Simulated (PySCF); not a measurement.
# Run report: C5H7F, geometry relaxation

System: C5H7F.
Method: PBE0-D3(BJ)/def2-SVP geometry optimisation, gas phase (PySCF 2.14.0).

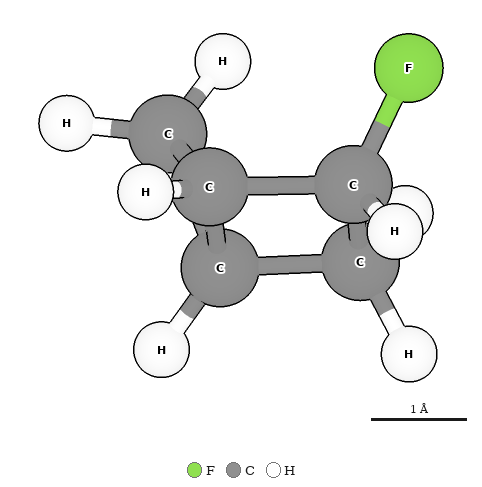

Fig. 1: The structure as given in the input (ball-and-stick view, seen at a tilt). Bond lengths as drawn: C–C 1.48 to 1.54 Å, C–F 1.36 Å and C–H 1.06 to 1.11 Å.

Input file:
```
{"job": {"xc": "PBE0", "basis": "def2-SVP", "d3": "d3bj", "grid": 1, "shake": 0.01, "kind": "geom"}, "charge": 0, "multiplicity": 1}
F      0.987890     1.764680    -0.764790
C      0.886490     0.799050     0.186870
C      0.987280    -0.641530    -0.346530
C     -0.349260    -0.918580     0.221070
C     -1.358930     0.001800    -0.432490
C     -0.507730     0.511460     0.704120
H      1.630960     1.066400     0.958960
H      1.824970    -1.196330     0.127920
H      1.090710    -0.712690    -1.401190
H     -0.670990    -1.835660     0.728450
H     -1.177920     0.363650    -1.414450
H     -2.394320    -0.139610    -0.184740
H     -0.943340     0.920480     1.606490
```

The first line tells a small driver script what to run in PySCF; the rest is the geometry in Å.

Hardware: 1 CPU thread, shared host.

Launched with:
```bash
OMP_NUM_THREADS=1 python <driver script> task.json out
```

The program's output:
```
step   0  E = -293.98720450  max force = 0.037355
step   1  E = -293.99174818  max force = 0.006247
step   2  E = -293.99186969  max force = 0.000981
step   3  E = -293.99188014  max force = 0.000599
step   4  E = -293.99188561  max force = 0.000506
step   5  E = -293.99188956  max force = 0.000480
step   6  E = -293.99189402  max force = 0.000614
step   7  E = -293.99189956  max force = 0.000586
step   8  E = -293.99190836  max force = 0.000520
step   9  E = -293.99191627  max force = 0.000355
optimisation converged
```

Trajectory as extended XYZ (Å, eV, eV/Å), 10 frames, from step=0 to step=9:
```
13
Properties=species:S:1:pos:R:3:forces:R:3 step=0 energy=-7999.79931
F     0.9879    1.7647   -0.7648   -0.0862   0.5057  -0.4742
C     0.8865    0.7991    0.1869    0.1399   0.0919   0.1248
C     0.9873   -0.6415   -0.3465    1.6204   0.0011   1.3042
C    -0.3493   -0.9186    0.2211   -1.9208  -0.2962   0.2405
C    -1.3589    0.0018   -0.4325    0.9762  -0.4099   1.4403
C    -0.5077    0.5115    0.7041    0.1027   0.0630  -0.4850
H     1.6310    1.0664    0.9590   -0.1789  -0.3125   0.1262
H     1.8250   -1.1963    0.1279   -0.3023   0.1277  -0.1504
H     1.0907   -0.7127   -1.4012    0.0991  -0.1230  -1.4661
H    -0.6710   -1.8357    0.7285    0.0989   0.0997  -0.0502
H    -1.1779    0.3636   -1.4144    0.2187   0.4094  -1.1713
H    -2.3943   -0.1396   -0.1847   -0.6297  -0.2061   0.2015
H    -0.9433    0.9205    1.6065   -0.1380   0.0491   0.3597
13
Properties=species:S:1:pos:R:3:forces:R:3 step=1 energy=-7999.92295
F     0.8047    1.7614   -0.9039    0.0093  -0.0996   0.1081
C     0.6760    0.7523    0.0213   -0.0296   0.0409   0.0103
C     0.7586   -0.6848   -0.5335   -0.2181  -0.0142  -0.3212
C    -0.6416   -0.9420    0.0260    0.2240   0.0653  -0.0841
C    -1.6002    0.0233   -0.5814   -0.0619   0.0132  -0.2082
C    -0.7239    0.4950    0.5337   -0.0249   0.0718   0.0615
H     1.3987    0.9339    0.8330    0.0078   0.0479  -0.0248
H     1.5496   -1.2807   -0.0675    0.1147  -0.0535   0.0716
H     0.8580   -0.7518   -1.6354   -0.0297   0.0093   0.2141
H    -0.9540   -1.8536    0.5363   -0.0563  -0.0282   0.0338
H    -1.4304    0.4004   -1.6016   -0.0493  -0.0702   0.1545
H    -2.6541   -0.1120   -0.3158    0.0869   0.0155  -0.0070
H    -1.1384    0.8765    1.4705    0.0271   0.0019  -0.0083
13
Properties=species:S:1:pos:R:3:forces:R:3 step=2 energy=-7999.92625
F     0.8092    1.7591   -0.8989    0.0111   0.0041   0.0051
C     0.6763    0.7508    0.0224   -0.0071   0.0307  -0.0210
C     0.7561   -0.6859   -0.5382   -0.0275  -0.0217  -0.0170
C    -0.6385   -0.9392    0.0259    0.0505  -0.0259   0.0010
C    -1.6009    0.0220   -0.5826    0.0130  -0.0062  -0.0405
C    -0.7245    0.4988    0.5325   -0.0052   0.0046   0.0071
H     1.4002    0.9353    0.8322    0.0000  -0.0074   0.0049
H     1.5529   -1.2818   -0.0715   -0.0033   0.0118  -0.0028
H     0.8510   -0.7526   -1.6346   -0.0084   0.0082   0.0328
H    -0.9533   -1.8499    0.5397   -0.0295   0.0102   0.0025
H    -1.4369    0.3933   -1.6008   -0.0100  -0.0041   0.0137
H    -2.6513   -0.1136   -0.3134    0.0037  -0.0040   0.0122
H    -1.1374    0.8815    1.4690    0.0127  -0.0002   0.0019
13
Properties=species:S:1:pos:R:3:forces:R:3 step=3 energy=-7999.92654
F     0.8117    1.7599   -0.9006    0.0022   0.0021   0.0005
C     0.6770    0.7518    0.0202   -0.0050   0.0013  -0.0171
C     0.7542   -0.6862   -0.5391    0.0190  -0.0181   0.0251
C    -0.6381   -0.9396    0.0279    0.0308   0.0031  -0.0039
C    -1.6005    0.0202   -0.5823   -0.0042  -0.0001   0.0132
C    -0.7229    0.4998    0.5314   -0.0235   0.0040   0.0024
H     1.4016    0.9352    0.8298   -0.0023  -0.0100   0.0027
H     1.5527   -1.2803   -0.0731   -0.0019   0.0063  -0.0082
H     0.8467   -0.7532   -1.6342   -0.0028  -0.0002  -0.0141
H    -0.9556   -1.8483    0.5440   -0.0109   0.0103  -0.0019
H    -1.4404    0.3905   -1.6006    0.0039  -0.0015  -0.0109
H    -2.6498   -0.1155   -0.3096   -0.0068  -0.0010   0.0095
H    -1.1337    0.8836    1.4682    0.0014   0.0039   0.0027
13
Properties=species:S:1:pos:R:3:forces:R:3 step=4 energy=-7999.92669
F     0.8142    1.7596   -0.9038    0.0001  -0.0005  -0.0013
C     0.6778    0.7518    0.0171   -0.0032  -0.0004  -0.0117
C     0.7540   -0.6872   -0.5403    0.0136   0.0095   0.0260
C    -0.6369   -0.9384    0.0295   -0.0044  -0.0093   0.0135
C    -1.6021    0.0191   -0.5801    0.0062   0.0056   0.0160
C    -0.7221    0.5021    0.5303   -0.0078   0.0006  -0.0080
H     1.4027    0.9338    0.8267   -0.0034  -0.0057   0.0026
H     1.5538   -1.2798   -0.0750    0.0001  -0.0016  -0.0052
H     0.8442   -0.7553   -1.6353   -0.0025  -0.0035  -0.0248
H    -0.9560   -1.8449    0.5481    0.0000   0.0012   0.0021
H    -1.4457    0.3861   -1.6001    0.0025   0.0048  -0.0124
H    -2.6503   -0.1168   -0.3027   -0.0022  -0.0030   0.0019
H    -1.1306    0.8877    1.4674    0.0010   0.0024   0.0012
13
Properties=species:S:1:pos:R:3:forces:R:3 step=5 energy=-7999.92679
F     0.8148    1.7582   -0.9100   -0.0005  -0.0018  -0.0010
C     0.6783    0.7519    0.0123    0.0030  -0.0006   0.0017
C     0.7527   -0.6885   -0.5421    0.0102   0.0150   0.0142
C    -0.6357   -0.9374    0.0341   -0.0247  -0.0026   0.0077
C    -1.6027    0.0180   -0.5765   -0.0084   0.0033   0.0163
C    -0.7206    0.5051    0.5299    0.0106  -0.0041  -0.0179
H     1.4046    0.9329    0.8208   -0.0002   0.0008  -0.0003
H     1.5548   -1.2795   -0.0793    0.0037  -0.0051  -0.0034
H     0.8376   -0.7591   -1.6378   -0.0043  -0.0038  -0.0091
H    -0.9558   -1.8412    0.5568    0.0093  -0.0038   0.0016
H    -1.4494    0.3813   -1.5987    0.0006   0.0019  -0.0012
H    -2.6499   -0.1177   -0.2948    0.0001  -0.0015  -0.0060
H    -1.1259    0.8938    1.4671    0.0006   0.0024  -0.0025
13
Properties=species:S:1:pos:R:3:forces:R:3 step=6 energy=-7999.92692
F     0.8170    1.7556   -0.9204    0.0005  -0.0021  -0.0018
C     0.6802    0.7521    0.0046   -0.0021  -0.0071   0.0014
C     0.7508   -0.6904   -0.5444    0.0008   0.0087  -0.0133
C    -0.6348   -0.9358    0.0409   -0.0316   0.0077   0.0017
C    -1.6054    0.0163   -0.5700    0.0037   0.0016  -0.0025
C    -0.7172    0.5098    0.5280    0.0133  -0.0016   0.0015
H     1.4086    0.9327    0.8115    0.0005   0.0066  -0.0031
H     1.5560   -1.2799   -0.0854    0.0019  -0.0070  -0.0015
H     0.8275   -0.7655   -1.6410   -0.0027  -0.0003   0.0130
H    -0.9542   -1.8360    0.5700    0.0175  -0.0069   0.0045
H    -1.4578    0.3737   -1.5956   -0.0028  -0.0035   0.0093
H    -2.6509   -0.1189   -0.2815    0.0033   0.0026  -0.0078
H    -1.1170    0.9041    1.4653   -0.0024   0.0014  -0.0014
13
Properties=species:S:1:pos:R:3:forces:R:3 step=7 energy=-7999.92707
F     0.8174    1.7505   -0.9371   -0.0004  -0.0004  -0.0039
C     0.6824    0.7520   -0.0068    0.0024  -0.0070   0.0113
C     0.7470   -0.6935   -0.5479   -0.0088  -0.0023  -0.0241
C    -0.6338   -0.9335    0.0516   -0.0302   0.0174  -0.0090
C    -1.6079    0.0148   -0.5604    0.0006  -0.0092  -0.0106
C    -0.7121    0.5163    0.5270    0.0216  -0.0016   0.0087
H     1.4150    0.9340    0.7960    0.0035   0.0093  -0.0058
H     1.5566   -1.2820   -0.0951    0.0004  -0.0038   0.0021
H     0.8112   -0.7751   -1.6451    0.0000   0.0030   0.0229
H    -0.9501   -1.8293    0.5900    0.0178  -0.0067   0.0051
H    -1.4668    0.3630   -1.5901   -0.0049  -0.0046   0.0129
H    -2.6516   -0.1181   -0.2643    0.0018   0.0058  -0.0062
H    -1.1044    0.9188    1.4641   -0.0039   0.0001  -0.0034
13
Properties=species:S:1:pos:R:3:forces:R:3 step=8 energy=-7999.92731
F     0.8176    1.7404   -0.9670   -0.0022   0.0026  -0.0066
C     0.6868    0.7512   -0.0265    0.0046  -0.0060   0.0173
C     0.7398   -0.6995   -0.5536   -0.0180  -0.0142  -0.0267
C    -0.6328   -0.9294    0.0692   -0.0160   0.0189  -0.0179
C    -1.6129    0.0127   -0.5434    0.0023  -0.0183  -0.0170
C    -0.7024    0.5270    0.5253    0.0220   0.0021   0.0201
H     1.4277    0.9370    0.7678    0.0052   0.0082  -0.0081
H     1.5557   -1.2870   -0.1107   -0.0033   0.0014   0.0070
H     0.7838   -0.7916   -1.6509    0.0052   0.0051   0.0198
H    -0.9417   -1.8179    0.6237    0.0105  -0.0019   0.0047
H    -1.4834    0.3458   -1.5796   -0.0042  -0.0039   0.0089
H    -2.6533   -0.1142   -0.2341   -0.0002   0.0080   0.0017
H    -1.0820    0.9434    1.4616   -0.0060  -0.0020  -0.0033
13
Properties=species:S:1:pos:R:3:forces:R:3 step=9 energy=-7999.92752
F     0.8164    1.7308   -0.9927   -0.0040   0.0028  -0.0060
C     0.6906    0.7499   -0.0430    0.0053  -0.0028   0.0151
C     0.7333   -0.7052   -0.5583   -0.0170  -0.0138  -0.0173
C    -0.6327   -0.9258    0.0829    0.0006   0.0092  -0.0170
C    -1.6168    0.0118   -0.5292    0.0001  -0.0152  -0.0135
C    -0.6936    0.5353    0.5245    0.0143   0.0045   0.0183
H     1.4397    0.9399    0.7426    0.0057   0.0044  -0.0070
H     1.5531   -1.2923   -0.1220   -0.0049   0.0044   0.0090
H     0.7623   -0.8056   -1.6550    0.0074   0.0026   0.0070
H    -0.9345   -1.8085    0.6506    0.0000   0.0019   0.0030
H    -1.4973    0.3329   -1.5701   -0.0017  -0.0014   0.0025
H    -2.6546   -0.1080   -0.2084   -0.0004   0.0060   0.0075
H    -1.0630    0.9626    1.4599   -0.0055  -0.0027  -0.0016
```

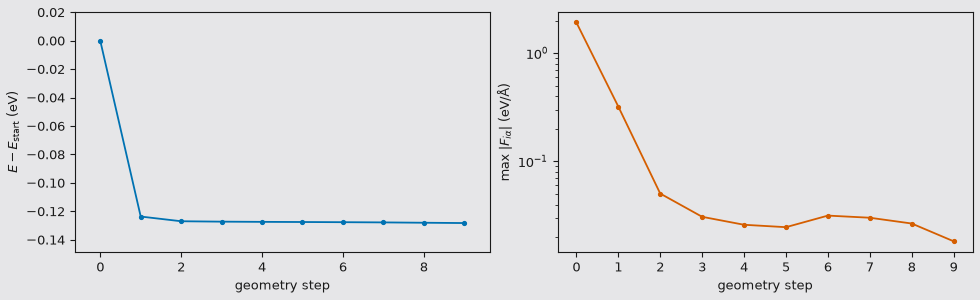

Fig. 2: Progress of the relaxation, step by step (steps are counted from 0).

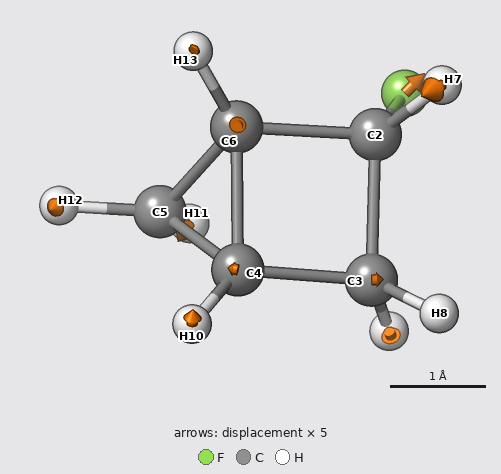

Fig. 3: The starting structure with the displacements as orange arrows, magnified 5 times (ball-and-stick view, seen at a tilt). The two geometries are laid on each other by the best rigid fit. H7 moves most after the best rigid fit: 0.077 Å. Largest moves by element: H 0.077 Å, F 0.061 Å, C 0.035 Å. Among the contacts that change: C3–C4 1.478 → 1.525 Å, C3–H9 1.062 → 1.102 Å, C4–C5 1.514 → 1.491 Å, C5–H12 1.074 → 1.093 Å. Among the angles that change: C3–C2–H7 115.1° → 112.4°, F1–C2–H7 105.5° → 107.9°, C4–C6–H13 131.6° → 129.4°. After 9 geometry steps the energy has fallen by 0.128 eV. The largest force component goes from 1.9 to 0.018 eV/Å. (Atoms are counted from 1 in the order of the input.)

Key numbers:

- outcome: converged
- total energy: −293.991916 hartree
- dipole moment: 1.89 D
- point group: C1
- wall time: 47 s
- peak memory: 0.51 GiB

Hardware: one thread of Arm Neoverse V2. The machine was shared with other jobs.
